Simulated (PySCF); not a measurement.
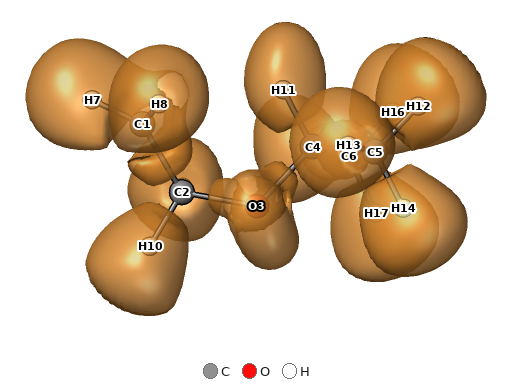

Figure 1: C$_{5}$H$_{11}$O (SMILES [CH2]COC(C)C) (doublet). Isosurface of the ELF at 0.75 (orange), seen from one side. Only the valence region is drawn (cores and ρ < 0.01 e/Å³ removed).

Geometry: GFN2-xTB.

Method: UKS B3LYP, pcH-1 on C H O, non-relativistic, mean-field spin-orbit, GIAO (PySCF).

```xyz
17

C     2.3708   -0.4811   -0.1664
C     1.6008    0.5780    0.5085
O     0.3179    0.1812    0.9331
C    -0.5804   -0.1719   -0.1123
C    -1.6087   -1.1266    0.4849
C    -1.2622    1.0634   -0.7056
H     3.2376   -0.2279   -0.7429
H     2.1470   -1.5117    0.0258
H     1.5490    1.4781   -0.1301
H     2.1014    0.8916    1.4429
H    -0.0145   -0.6881   -0.9050
H    -2.3065   -1.4561   -0.2799
H    -1.1088   -1.9921    0.9110
H    -2.1564   -0.6216    1.2758
H    -0.5317    1.7317   -1.1560
H    -1.9722    0.7627   -1.4712
H    -1.7901    1.6024    0.0775
```

Q: Describe the localisation domains.

A: The surface consists of two regions between bonded C–C atoms (shared pairs), nine regions around hydrogen nuclei, one region on O in which the atom's valence shell and bonds are merged and one joined region spread over several atoms (C, H), in which their bonds and any lone pairs are merged.

Values along some short contacts:
C–O (1.41 Å): the ELF peaks at about 0.90 between the atoms: a polar covalent bond. C–C (1.47 Å): the ELF peaks at about 0.95 between the atoms; a covalent bond.

The PySCF run behind this (17 atoms in its input) took 62 s of wall time on one thread of Arm Neoverse V1, with a peak memory of 0.96 GiB. The host was shared, so the time is rough.
